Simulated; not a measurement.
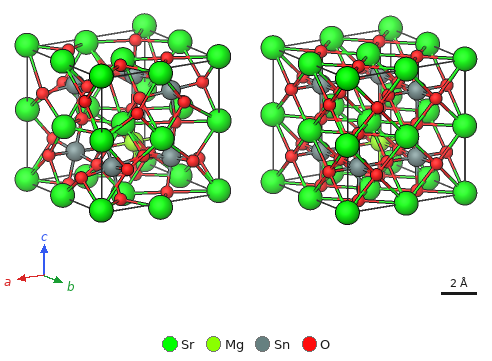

Two geometries of a defect cell of composition Sr₈MgSn₆O₂₄, drawn at one scale. One is the start of a relaxation, the other its converged end. The picture is a ball-and-stick view of the cell of the calculation, seen from a free direction.

Theory: DFT, PBEsol, PAW, plane waves. Settings: plane-wave cutoff 420 eV; k-point mesh 1 × 1 × 1; mesh shifted by (0.25, 0.25, 0.25); collinear spin; atoms relaxed in a fixed cell; force threshold 0.03 eV/Å; at most 80 steps.

Question: Which one is relaxed?

Answer: The left one is the relaxed one. The atoms of the start lie slightly off their symmetric places, so part of the fall in energy undoes that. The energy falls by 1.820 eV per cell of the calculation in 13 geometry steps. Largest force component: 1.3 eV/Å at the start, 0.013 eV/Å at the end. The atom that moves furthest is an O atom (0.55 Å along [3 −1 3]). Largest moves by element: O 0.55 Å, Sr 0.44 Å, Sn 0.05 Å, Mg 0.01 Å. The lattice vectors keep their values. Some distances before and after: O–Sr 2.843 → 3.587 Å, O–Sr 2.897 → 3.592 Å, O–Sr 2.880 → 3.486 Å, O–Sr 2.899 → 3.488 Å. Among the angles between lasting bonds that change: Sn–O–Sn 179.7° → 154.8°, Sn–O–Sn 178.9° → 154.9°, Sn–O–Sn 179.6° → 155.9°. The program noted that the starting moments weren't kept. The run may lie on a higher electronic state than the lowest, so the end point isn't shown to be the ground-state structure.

Limits of the set-up: the periodic images lie only 8.1 Å apart, so the values are limited by the cell's size.

The PBEsol relaxation behind this (39 atoms in its input) took 18 s of wall time on one NVIDIA GB200 GPU, with 8 threads of Arm Neoverse V2. Command: `dft run in.yaml --threads 8 --pin off --max-ram 118750MiB --runs-dir r --events-out ev --progress --plain --backend cuda --devices 0, --max-vram 170GiB`. The host was shared, so the time is rough. The program was a development build.
